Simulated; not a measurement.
# RbI (SMILES [Rb][I]): the energy, rung by rung

RbI: 2 atoms, total charge 0, spin state singlet. SMILES: `[Rb][I]`. Geometry: the measured bond length.

```xyz
2

Rb    0.0000    0.0000    0.0000
I     0.0000    0.0000    3.1769
```

Quantity: the energy change with the Rb1–I2 bond stretched from 3.177 to 6.354 Å, in eV. The values are calculated.

```csv
level,kind,program,value (eV),less FCI/STO-3G,CPU time (all runs)
PBE/STO-3G (restricted),GGA,unnamed code,2.81,-0.39,13 s
revPBE/STO-3G (restricted),GGA,unnamed code,2.73,-0.47,13 s
r2SCAN0/STO-3G (restricted),hybrid meta-GGA,unnamed code,3.16,-0.04,45 s
CCSD/STO-3G (restricted),coupled cluster or CI,unnamed code,3.19,-0.01,1.9 s
CCSDT(Q)/STO-3G (restricted),coupled cluster or CI,unnamed code,3.20,0.00,4.1 s
CCSDT/STO-3G (restricted),coupled cluster or CI,unnamed code,3.20,0.00,3.7 s
CCSDTQ/STO-3G (restricted),coupled cluster or CI,unnamed code,3.20,0.00,2.4 min
FCI/STO-3G,exact in the basis,unnamed code,3.20,0.00,12 s
```

FCI/STO-3G is exact within its basis and frozen core, so for wave-function methods in that basis the difference is their error; functionals converge differently with the basis, so for them it is only a difference. All-electron rows without a relativistic Hamiltonian named are non-relativistic. The first shape isn't each level's own minimum. The values span 2.73 to 3.20 eV. All rows use very small basis sets, so none should be taken for the real molecule's value. In the correlated wave-function rows the outer d shell of I is correlated, in sets not made for it. CPU times are rough (shared hosts).

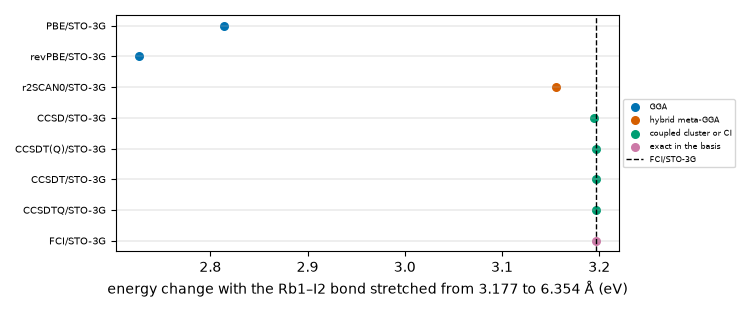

The values of the table, level by level.

Hardware for the timed run behind this: one thread of Arm Neoverse V1. The machine was shared with other jobs. The program was a development build.
